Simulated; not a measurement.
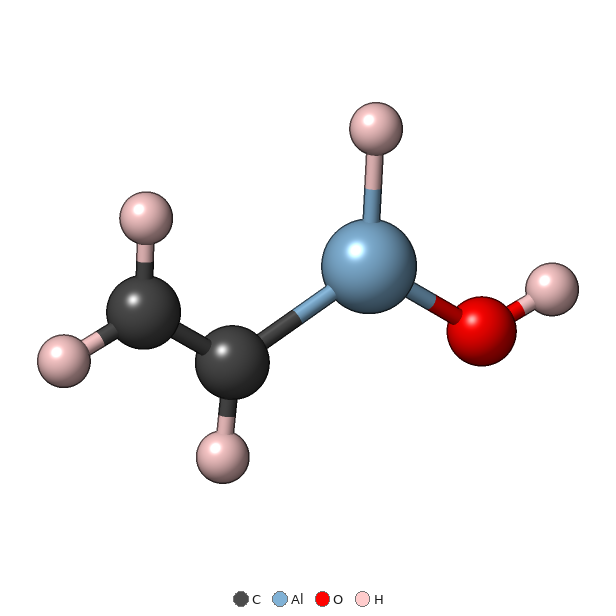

The computed structure is the end point of a PBE0-D4/def2-TZVP optimisation. No frequency run is at hand to confirm it as a minimum. Properties computed with RHF-CCSD(T), frozen core/def2-TZVPP.

What does the calculation give?

The species is C2H5AlO.
- T1 diagnostic: 0.012

The CCSD(T)/def2-TZVPP run behind this (9 atoms in its input) took 73 s of wall time on 2 threads of Arm Neoverse V1. The host was shared, and the program was a development build.
